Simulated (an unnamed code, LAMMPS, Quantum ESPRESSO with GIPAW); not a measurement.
# Si10S20: from melt to NMR spectrum, part 2 of 3

LAMMPS, the unnamed code and Quantum ESPRESSO with GIPAW; PBE.

So far. Step 1 (Making the glass): After the quench: O replaced by S; the volume is scaled by 1.9.

### Step 2. Relaxing the model (continued)

Level of this step: DFT, PBE-D3(BJ), plane waves, PAW, scalar-relativistic, relaxation; PAW set soft_1 (unnamed code).

The steps of the relaxation (22 of 28):

```tsv
step	energy less that of the first step (eV)	largest force component (eV/Å)	pressure (GPa)	volume (Å³)
1	0.0000	4.2107	13.12	790.18
2	-10.1121	1.6312	2.60	838.37
4	-15.7247	0.5686	-1.81	808.95
5	-16.8179	0.3869	-1.44	765.25
6	-17.3899	0.3508	-0.28	716.33
7	-17.6736	0.4600	-0.20	702.86
9	-18.1176	0.2387	-0.18	692.63
10	-18.2398	0.1595	-0.11	686.01
11	-18.2943	0.1476	-0.08	681.75
13	-18.3427	0.1377	-0.04	673.68
14	-18.3590	0.0757	0.03	672.63
15	-18.3780	0.1192	-0.04	671.21
16	-18.4026	0.1257	-0.08	670.45
18	-18.4402	0.1624	-0.06	669.36
19	-18.4330	0.3218	-0.18	667.80
20	-18.4564	0.0788	0.03	668.36
22	-18.4735	0.0735	-0.04	668.28
23	-18.4781	0.1099	-0.01	669.02
24	-18.3951	0.3773	0.14	667.84
25	-18.4871	0.0794	0.05	669.41
27	-18.4905	0.0267	-0.01	669.44
28*	-18.4841	0.0267	-0.01	669.44
```

Relaxation steps marked * repeat the geometry before them on a plane-wave basis chosen anew for their cell, so energy and pressure can jump there. Other such steps can lie between the rows shown. Relaxation steps 19, 24 were tried and not accepted.

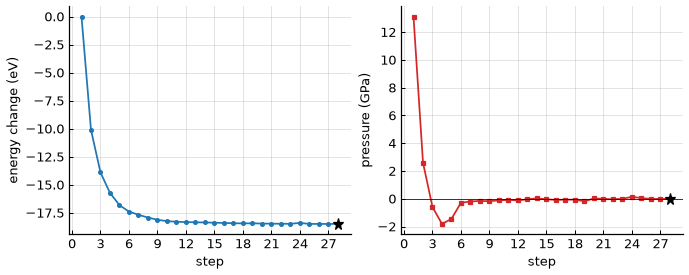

Energy and pressure along the relaxation. Stars mark steps on a basis chosen anew.

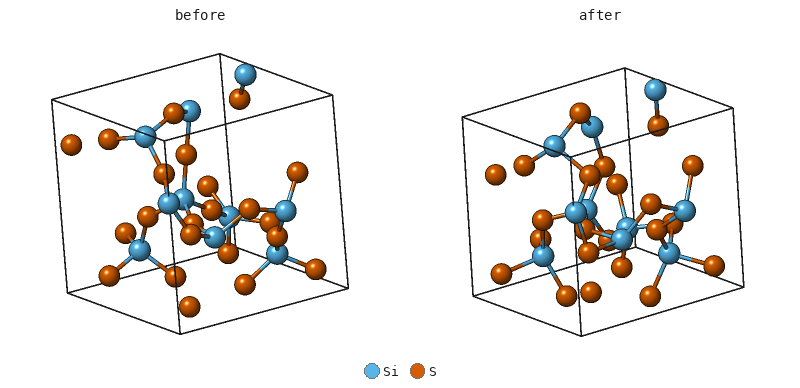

The structure before and after the relaxation, drawn at the same scale. Bonds to atoms that aren't drawn are left out.

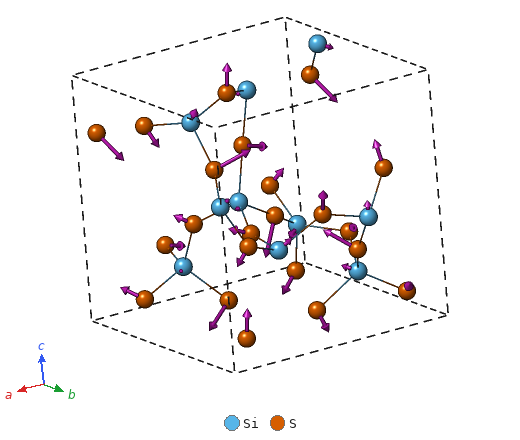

Displacements in the relaxation, exaggerated, measured against the changing cell; the longest in the cell stands for 1.12 Å. Bonds to atoms that aren't drawn are left out. Some periodic images of atoms are drawn too.

```tsv
cell as run	before	after	change
a (Å)	9.245	8.938	-3.3 %
b (Å)	9.245	8.820	-4.6 %
c (Å)	9.245	8.504	-8.0 %
α (°)	90.00	90.51	+0.6 %
β (°)	90.00	93.06	+3.4 %
γ (°)	90.00	90.42	+0.5 %
volume (Å³/atom)	26.34	22.31	-15.3 %
```

The atoms that moved most (Å, as changes of fractional coordinates times the final cell):

```tsv
atom	dx	dy	dz	length
S17	0.413	0.036	-1.045	1.124
S12	-0.765	0.611	0.490	1.095
S18	0.334	-0.511	-0.844	1.042
S15	0.650	-0.562	0.561	1.026
S26	-0.345	0.648	-0.686	1.005
S19	-0.791	-0.094	-0.246	0.833
S13	0.147	0.348	0.727	0.819
S27	-0.048	0.060	0.764	0.768
```

The relaxed structure:

```cif
data_structure
_symmetry_space_group_name_H-M 'P 1'
_symmetry_Int_Tables_number 1
_cell_length_a 8.9381
_cell_length_b 8.8203
_cell_length_c 8.5042
_cell_angle_alpha 90.512
_cell_angle_beta 93.057
_cell_angle_gamma 90.425
_cell_volume 669.44
loop_
_atom_site_label
_atom_site_type_symbol
_atom_site_fract_x
_atom_site_fract_y
_atom_site_fract_z
_atom_site_occupancy
Si1 Si 0.25307 0.32873 0.24786 1
Si2 Si 0.01511 0.30005 0.94871 1
Si3 Si 0.90693 0.70951 0.97091 1
Si4 Si 0.97688 0.98302 0.68029 1
Si5 Si 0.59796 0.49277 0.48168 1
Si6 Si 0.23367 0.68013 0.18072 1
Si7 Si 0.66785 0.91913 0.43117 1
Si8 Si 0.31905 0.98439 0.50996 1
Si9 Si 0.70781 0.22798 0.19521 1
Si10 Si 0.55328 0.52299 0.93913 1
S11 S 0.20238 0.90314 0.71092 1
S12 S 0.81101 0.87687 0.81831 1
S13 S 0.54144 0.01629 0.61591 1
S14 S 0.73895 0.68421 0.45531 1
S15 S 0.36710 0.78467 0.37324 1
S16 S 0.75674 0.32108 0.42988 1
S17 S 0.45769 0.46553 0.26657 1
S18 S 0.62014 0.29011 0.96136 1
S19 S 0.47282 0.49090 0.68727 1
S20 S 0.33718 0.63770 0.95995 1
S21 S 0.90820 0.97209 0.43545 1
S22 S 0.58372 0.01933 0.20864 1
S23 S 0.24759 0.24470 0.00945 1
S24 S 0.97692 0.52218 0.83922 1
S25 S 0.21651 0.19863 0.45323 1
S26 S 0.95992 0.22039 0.71534 1
S27 S 0.70689 0.65847 0.08861 1
S28 S 0.07205 0.84448 0.10336 1
S29 S 0.93655 0.18134 0.14699 1
S30 S 0.09212 0.50667 0.27013 1
```

### Step 3. Field gradients

Nuclei with spin above ½ feel the field gradient, which sets the width and offset of their lines. It is a ground-state property, so one SCF run gives it.

This step: DFT, PBE, plane waves, PAW, scalar-relativistic, field gradients; PAW set soft_1, on the relaxed atoms.

Contents of input.yaml:

```yaml
crystal:
  lattice:
    - [8.93505539, -0.03342167, -0.23255979]
    - [-0.03342167, 8.82015837, -0.03912335]
    - [-0.23255979, -0.03912335, 8.50088676]
  atoms:
    - { symbol: Si, position: [0.25306602, 0.32872663, 0.24785564] }
    - { symbol: Si, position: [0.01510929, 0.30004605, 0.94871035] }
[... 22 atom lines left out ...]
    - { symbol: S, position: [0.21650546, 0.19862677, 0.45322517] }
    - { symbol: S, position: [-0.04008355, 0.22038825, 0.71534478] }
    - { symbol: S, position: [0.70688552, 0.65847149, 1.08860858] }
    - { symbol: S, position: [0.07205343, 0.8444773, 0.10336322] }
    - { symbol: S, position: [0.93654849, 0.18133714, 0.14699139] }
    - { symbol: S, position: [0.09212345, 0.50666985, 0.2701346] }
  symmetry: { detect: false }
kpoints:
  mp_grid: { grid: [2, 2, 2] }
scf:
  occupations: { method: fixed }
hamiltonian:
  xc: pbe
  pseudopotentials: { kind: paw, frozen_core: stored, paw: { folder: soft_1 } }
output:
  forces: true
  stress: true
  efg: { quadrupole_moments_barn: { S: -0.0694 } }
  write_density: true
  write_potential: true
  elf: true
  volumetric_format: npy
```

Command:

```console
> dft run input.yaml --threads 4 --pin off --max-ram 14336MiB --backend cpu --events-out ev --progress --plain --runs-dir out
```

Numbers of over 12 decimals in the logs are rounded to 6 here.

The log of the run:

```text
[... set-up, SCF cycles and energies left out ...]
--- PAW observables at the nuclei: V_zz in 10²¹ V/m², potentials from the cell's mean, atoms counted from 1 ---
  atom   1  Si V_zz =    +1.888379   η = 0.6732   by run symmetry: not_imposed
            electrostatic potential = -1354.191557 V   contact ρ = none
  atom   2  Si V_zz =    -1.850955   η = 0.3646   by run symmetry: not_imposed
            electrostatic potential = -1354.431146 V   contact ρ = none
  atom   3  Si V_zz =    +1.296872   η = 0.6538   by run symmetry: not_imposed
            electrostatic potential = -1354.563794 V   contact ρ = none
  atom   4  Si V_zz =    +0.375078   η = 0.5081   by run symmetry: not_imposed
            electrostatic potential = -1354.701497 V   contact ρ = none
  atom   5  Si V_zz =    +2.178745   η = 0.2446   by run symmetry: not_imposed
            electrostatic potential = -1354.543042 V   contact ρ = none
  atom   6  Si V_zz =    -0.941283   η = 0.5016   by run symmetry: not_imposed
            electrostatic potential = -1354.394739 V   contact ρ = none
  atom   7  Si V_zz =    +2.107541   η = 0.2789   by run symmetry: not_imposed
            electrostatic potential = -1354.212796 V   contact ρ = none
  atom   8  Si V_zz =    +0.665952   η = 0.9157   by run symmetry: not_imposed
            electrostatic potential = -1354.195475 V   contact ρ = none
  atom   9  Si V_zz =    +1.543719   η = 0.2783   by run symmetry: not_imposed
            electrostatic potential = -1354.506637 V   contact ρ = none
  atom  10  Si V_zz =    +3.182098   η = 0.2476   by run symmetry: not_imposed
            electrostatic potential = -1354.032347 V   contact ρ = none
  atom  11  S  V_zz =   -15.229894   η = 0.7152   by run symmetry: not_imposed   C_q = +25.5570 MHz
            electrostatic potential = -1630.591379 V   contact ρ = none
  atom  12  S  V_zz =   -14.449382   η = 0.7138   by run symmetry: not_imposed   C_q = +24.2473 MHz
            electrostatic potential = -1630.732244 V   contact ρ = none
  atom  13  S  V_zz =   -15.679944   η = 0.6488   by run symmetry: not_imposed   C_q = +26.3123 MHz
            electrostatic potential = -1630.567061 V   contact ρ = none
  atom  14  S  V_zz =   -13.871383   η = 0.9934   by run symmetry: not_imposed   C_q = +23.2774 MHz
            electrostatic potential = -1630.770966 V   contact ρ = none
  atom  15  S  V_zz =   -14.186614   η = 0.9590   by run symmetry: not_imposed   C_q = +23.8063 MHz
            electrostatic potential = -1630.438730 V   contact ρ = none
  atom  16  S  V_zz =   -14.479481   η = 0.9549   by run symmetry: not_imposed   C_q = +24.2978 MHz
            electrostatic potential = -1630.704012 V   contact ρ = none
  atom  17  S  V_zz =   +11.459005   η = 0.8940   by run symmetry: not_imposed   C_q = -19.2292 MHz
            electrostatic potential = -1630.298955 V   contact ρ = none
  atom  18  S  V_zz =   -14.798627   η = 0.7962   by run symmetry: not_imposed   C_q = +24.8333 MHz
            electrostatic potential = -1630.534016 V   contact ρ = none
  atom  19  S  V_zz =   +14.739757   η = 0.9923   by run symmetry: not_imposed   C_q = -24.7346 MHz
            electrostatic potential = -1630.564314 V   contact ρ = none
  atom  20  S  V_zz =   +15.192497   η = 0.9416   by run symmetry: not_imposed   C_q = -25.4943 MHz
            electrostatic potential = -1630.652873 V   contact ρ = none
  atom  21  S  V_zz =   -14.473254   η = 0.5800   by run symmetry: not_imposed   C_q = +24.2873 MHz
            electrostatic potential = -1630.738936 V   contact ρ = none
  atom  22  S  V_zz =   -14.365459   η = 0.8522   by run symmetry: not_imposed   C_q = +24.1065 MHz
            electrostatic potential = -1630.594668 V   contact ρ = none
  atom  23  S  V_zz =   -14.951431   η = 0.7314   by run symmetry: not_imposed   C_q = +25.0898 MHz
            electrostatic potential = -1630.510020 V   contact ρ = none
  atom  24  S  V_zz =   -14.624623   η = 0.8515   by run symmetry: not_imposed   C_q = +24.5414 MHz
            electrostatic potential = -1630.620307 V   contact ρ = none
  atom  25  S  V_zz =   -14.686848   η = 0.8901   by run symmetry: not_imposed   C_q = +24.6458 MHz
            electrostatic potential = -1630.382089 V   contact ρ = none
  atom  26  S  V_zz =   -12.806929   η = 0.8779   by run symmetry: not_imposed   C_q = +21.4911 MHz
            electrostatic potential = -1630.916484 V   contact ρ = none
  atom  27  S  V_zz =   -15.902668   η = 0.7258   by run symmetry: not_imposed   C_q = +26.6860 MHz
            electrostatic potential = -1630.623978 V   contact ρ = none
  atom  28  S  V_zz =   -13.261009   η = 0.7236   by run symmetry: not_imposed   C_q = +22.2531 MHz
            electrostatic potential = -1630.607191 V   contact ρ = none
  atom  29  S  V_zz =   -13.210830   η = 0.9569   by run symmetry: not_imposed   C_q = +22.1689 MHz
            electrostatic potential = -1630.710107 V   contact ρ = none
  atom  30  S  V_zz =   -13.483895   η = 0.6709   by run symmetry: not_imposed   C_q = +22.6271 MHz
            electrostatic potential = -1630.540411 V   contact ρ = none
--- Band table (eV; the first three rows and the last of 8) ---
[...]
```

Run time: 16 s. Hardware: 4 threads of Arm Neoverse V1, shared host; peak memory 1.8 GiB.

The largest coupling is 26.7 MHz, on S27 (bridging Si-S-Si).

### Step 4. The SCF step for GIPAW

gipaw.x reads the ground state of pw.x, so the SCF is repeated there with files that carry the core reconstruction and a tight threshold.

A patched development version of Quantum ESPRESSO. The PAW files were made with ld1.x from the pslibrary 1.0.0 recipes, with GIPAW reconstruction switched on.

Contents of run_scf.py:

```
from ase import Atoms
from ase.calculators.espresso import Espresso, EspressoProfile

atoms = Atoms(
    ['Si', 'Si', 'Si', 'Si', 'Si', 'Si', 'Si', 'Si', 'Si', 'Si', 'S', 'S', 'S', 'S', 'S', 'S', 'S', 'S', 'S', 'S', 'S', 'S', 'S', 'S', 'S', 'S', 'S', 'S', 'S', 'S'],
    cell=[
        [8.93505539, -0.03342167, -0.23255979],
        [-0.03342167, 8.82015837, -0.03912335],
        [-0.23255979, -0.03912335, 8.50088676],
    ],
    scaled_positions=[
        [0.25306602, 0.32872663, 0.24785564],
        [0.01510929, 0.30004605, 0.94871035],
        [0.90692849, 0.70951182, 0.97091231],
        [0.97688221, 0.98302287, 0.68028756],
        [0.59796025, 0.49276634, 0.48168094],
        [0.23367397, 0.68013161, 0.18072219],
        [0.66784559, 0.91913311, 0.43116508],
        [0.31905110, 0.98439012, 0.50995701],
        [0.70781036, 0.22797901, 0.19520628],
        [0.55328452, 0.52299482, 0.93913178],
        [0.20237777, 0.90313751, 0.71092020],
        [0.81101165, 0.87687165, 0.81831466],
        [0.54143535, 1.01628542, 0.61590694],
        [0.73895374, 0.68421475, 0.45530896],
        [0.36710000, 0.78467386, 0.37323696],
        [0.75674044, 0.32108082, 0.42987528],
        [0.45768851, 0.46553128, 0.26657114],
        [0.62013656, 0.29011059, -0.03864345],
        [0.47281535, 0.49089881, 0.68726746],
        [0.33717900, 0.63769989, -0.04004612],
        [0.90819761, 0.97208759, 0.43545466],
        [0.58372022, 0.01932561, 0.20863694],
        [0.24758892, 0.24469717, 0.00945230],
        [0.97692327, 0.52217587, 0.83922417],
        [0.21650546, 0.19862677, 0.45322517],
        [-0.04008355, 0.22038825, 0.71534478],
        [0.70688552, 0.65847149, 1.08860858],
        [0.07205343, 0.84447730, 0.10336322],
        [0.93654849, 0.18133714, 0.14699139],
        [0.09212345, 0.50666985, 0.27013460],
    ],
    pbc=True,
)
atoms.calc = Espresso(
    profile=EspressoProfile(command='mpirun -np 4 pw.x -nk 2', pseudo_dir='./'),
    pseudopotentials={
        'Si': 'Si.pbe-n-kjpaw_psl.1.0.0-gipaw.UPF',
        'S': 'S.pbe-n-kjpaw_psl.1.0.0-gipaw.UPF',
    },
    input_data={
        'control': {'calculation': 'scf', 'prefix': 'x', 'outdir': './tmp/'},
        'system': {'ecutwfc': 50, 'ecutrho': 300, 'nbnd': 80, 'nosym': True},
        'electrons': {'conv_thr': 1.0e-09, 'mixing_beta': 0.7, 'electron_maxstep': 100},
    },
    kpts=(2, 2, 2),
    koffset=(1, 1, 1),
)
print('energy', atoms.get_potential_energy(), 'eV')
```

Command:

```console
> python run_scf.py
```

The log of the run:

```text
Warning: card &CELL ignored
Warning: card &FCP ignored
Warning: card &RISM ignored

     bravais-lattice index     =            0
     lattice parameter (alat)  =      16.8906  a.u.
     unit-cell volume          =    4517.6199 (a.u.)^3
     number of atoms/cell      =           30
     number of atomic types    =            2
     number of electrons       =       160.00
     number of Kohn-Sham states=           80
     kinetic-energy cutoff     =      50.0000  Ry
     charge density cutoff     =     300.0000  Ry
     scf convergence threshold =      1.0E-09
     mixing beta               =       0.7000
     number of iterations used =            8  plain     mixing
     Exchange-correlation= SLA-PW-PBX-PBC
                           (   1   4   3   4   0   0   0)
[...]
Si                4.00    28.08500     Si( 1.00)
     S                 6.00    32.06000     S ( 1.00)

     No symmetry found
[...]
number of k points=     4
[...]
Dense  grid:   396433 G-vectors     FFT dimensions: (  96,  96,  90)

     Smooth grid:   215713 G-vectors     FFT dimensions: (  80,  75,  75)

     Initial potential from superposition of free atoms

     starting charge     159.9938, renormalised to     160.0000
     Starting wfcs are  120 randomized atomic wfcs

     Self-consistent Calculation

     iteration #  1     ecut=    50.00 Ry     beta= 0.70
     Davidson diagonalization with overlap
     ethr =  1.00E-02,  avg # of iterations =  2.0

     Threshold (ethr) on eigenvalues was too large:
     Diagonalizing with lowered threshold

     Davidson diagonalization with overlap
     ethr =  7.85E-04,  avg # of iterations =  2.0

     total energy              =   -1793.71578281 Ry
     estimated scf accuracy    <       1.14904427 Ry

     iteration #  2     ecut=    50.00 Ry     beta= 0.70
     Davidson diagonalization with overlap
     ethr =  7.18E-04,  avg # of iterations =  3.0

     total energy              =   -1793.97309040 Ry
     estimated scf accuracy    <       0.49860937 Ry

     iteration #  3     ecut=    50.00 Ry     beta= 0.70
     Davidson diagonalization with overlap
     ethr =  3.12E-04,  avg # of iterations =  2.0

     total energy              =   -1794.06729987 Ry
     estimated scf accuracy    <       0.03966390 Ry

     iteration #  4     ecut=    50.00 Ry     beta= 0.70
     Davidson diagonalization with overlap
     ethr =  2.48E-05,  avg # of iterations =  3.0

     total energy              =   -1794.08081509 Ry
     estimated scf accuracy    <       0.01255067 Ry

     iteration #  5     ecut=    50.00 Ry     beta= 0.70
     Davidson diagonalization with overlap
     ethr =  7.84E-06,  avg # of iterations =  4.0

     total energy              =   -1794.08318399 Ry
     estimated scf accuracy    <       0.00267714 Ry

     iteration #  6     ecut=    50.00 Ry     beta= 0.70
[...]
total energy              =   -1794.08345747 Ry
     estimated scf accuracy    <       0.00039760 Ry

[...]
total energy              =   -1794.08361822 Ry
[...]
iteration # 12     ecut=    50.00 Ry     beta= 0.70
     Davidson diagonalization with overlap
     ethr =  1.89E-10,  avg # of iterations =  4.0

     total energy              =   -1794.08361831 Ry
     estimated scf accuracy    <       0.00000001 Ry

     iteration # 13     ecut=    50.00 Ry     beta= 0.70
     Davidson diagonalization with overlap
     ethr =  6.93E-12,  avg # of iterations =  6.0

     total energy              =   -1794.08361831 Ry
     estimated scf accuracy    <       0.00000001 Ry

     iteration # 14     ecut=    50.00 Ry     beta= 0.70
     Davidson diagonalization with overlap
     ethr =  6.93E-12,  avg # of iterations =  2.0

     End of self-consistent calculation
     [one-electron energies left out]

!    total energy              =   -1794.08361831 Ry
     total all-electron energy =    -21769.564572 Ry
     estimated scf accuracy    <          7.7E-10 Ry

     The total energy is the sum of the following terms:
     one-electron contribution =     -40.09916745 Ry
     hartree contribution      =      96.47046788 Ry
     xc contribution           =    -164.07220334 Ry
     ewald contribution        =    -407.97210392 Ry
     one-center paw contrib.   =   -1278.41061149 Ry

     convergence has been achieved in  14 iterations
[...]
JOB DONE.
```

(Continued in part 3 of 3.)

[Banner, clock, file and message-heading lines were taken out of the pw.x and gipaw.x logs.]

[Logs are printed without paths, hosts, clocks, repeated set-up lines and the standing remarks that a program may print on its own settings, such as how far it seeks lower states.]

[Hosts, paths, dates, database ids (printed as entryN), source tags and the programs' standing remarks are cut or masked in the printed files.]

[Where a shifted k mesh is named, it is that of the shielding runs; field gradients and relaxations by the unnamed code can have run on the unshifted mesh.]

[This study's Quantum ESPRESSO runs used a patched development version (8.0dev).]
